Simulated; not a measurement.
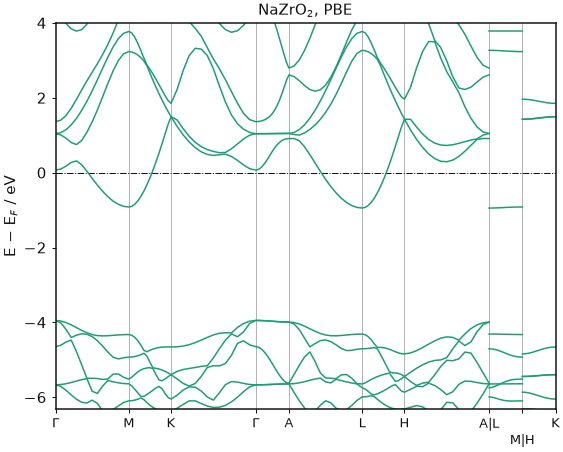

Band structure. Energies are counted from the Fermi level.

Which Bravais lattice do the labels of the path belong to?

A hexagonal (primitive) lattice: the path Γ–M–K–Γ–A–L–H–A|L–M|H–K runs through the special points of its Brillouin zone.

System: NaZrO2, space group P-3m1, 4 atoms in the cell.

```cif
data_structure
_symmetry_space_group_name_H-M 'P-3m1'
_symmetry_Int_Tables_number 164
_cell_length_a 3.1357
_cell_length_b 3.1357
_cell_length_c 5.9759
_cell_angle_alpha 90.000
_cell_angle_beta 90.000
_cell_angle_gamma 120.000
_cell_volume 50.89
loop_
_atom_site_label
_atom_site_type_symbol
_atom_site_symmetry_multiplicity
_atom_site_Wyckoff_symbol
_atom_site_fract_x
_atom_site_fract_y
_atom_site_fract_z
_atom_site_occupancy
Na1 Na 1 a 0.00000 0.00000 0.00000 1
Zr1 Zr 1 b 0.00000 0.00000 0.50000 1
O1 O 2 d 0.33333 0.66667 0.71763 1
```

DFT PBE, scalar-relativistic, plane waves, PAW, no spin polarisation, 18×18×8 k mesh, 420 eV cutoff.

Is there a gap at the Fermi level?

A metal: 1 band crosses the Fermi level along this path.

Which levels at A lie nearest to the Fermi level?

At A the nearest levels lie 3.99 eV below and 0.91 eV above the Fermi level.

The structure is an invented one, so it need not be a known or stable phase. The electron count is odd and the run has no spin polarisation, so a magnetic state may lie lower.

Run time: the PBE single point behind this (4 atoms in its input) needed 65 s (wall time) on one thread of Arm Neoverse V2, with a peak memory of 0.64 GiB. The command was `dft run input.yaml --threads 1 --pin off --max-ram 2560MiB --backend cpu --events-out ev --progress --plain --runs-dir out`. The host was shared, and the program was a development build.
